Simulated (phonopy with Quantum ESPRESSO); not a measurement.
# Vibrational modes of MoS₂

Two layers of MoS₂. The arrows show how the atoms move in two of the vibrations at the zone centre; half a period later all arrows turn round. Modes computed with LDA in Quantum ESPRESSO and phonopy from the forces in 1 × 1 × 1 supercells with displaced atoms.

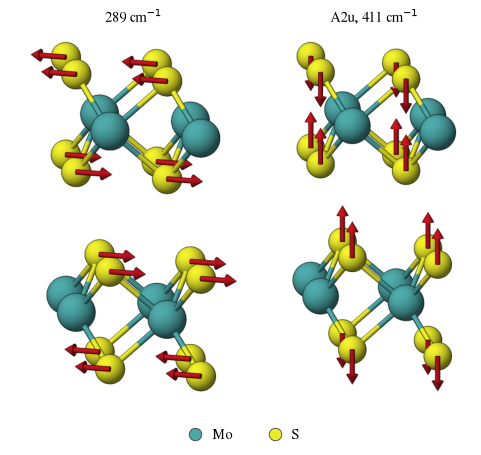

- The mode at 289 cm⁻¹ is twofold, so the motion can also point elsewhere; in it the Mo atoms stay at rest and the S atoms move.
- The A2u mode at 411 cm⁻¹: the Mo atoms stay at rest and the S atoms move.

Measured cost: 5.2 min on 8 threads of Arm Neoverse V1, shared host (Quantum ESPRESSO, forces on displaced supercells, LDA, MoS2, 6 atoms, k-mesh 9×9×1, supercell 1×1×1).

[This study's Quantum ESPRESSO runs used version 7.5.]
